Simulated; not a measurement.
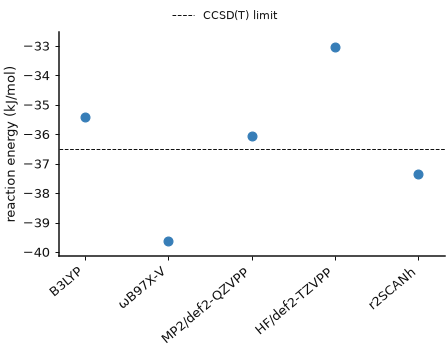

Electronic reaction energy of CH₆BP (CBP) + C₂H₆AlN ([NH2][Al]1[CH2][CH2]1) → CH₇BNP (CB(N)P) + C₂H₅Al ([CH2]1[CH2][AlH]1) (SMILES in brackets) at several levels (functionals in def2-TZVPP unless a basis is named), isolated molecules at PBE0-D4 triple-zeta geometries, minima by their frequencies, no zero-point or thermal terms. The line is frozen-core CCSD(T) at the basis limit (MP2 extrapolated from triple and quadruple zeta, plus CCSD(T) less MP2 in a smaller set). No dispersion term is added to B3LYP and r2SCANh. The distance of MP2/def2-QZVPP to the limit includes basis error.

What do zero-point energy and temperature add?

Answer. Zero-point change 0.7 kJ/mol; at 298.15 K and 1 bar the CCSD(T) limit plus thermal terms gives an enthalpy of reaction of −37.0 and a free energy of −34.8 kJ/mol (harmonic PBE0-D4 modes, ideal gas).

Which level comes closest to the line (CCSD(T) limit), and which misses most?

Answer. Closest MP2/def2-QZVPP (−36.1 kJ/mol), against −36.5 kJ/mol; farthest HF/def2-TZVPP (−33.1 kJ/mol).
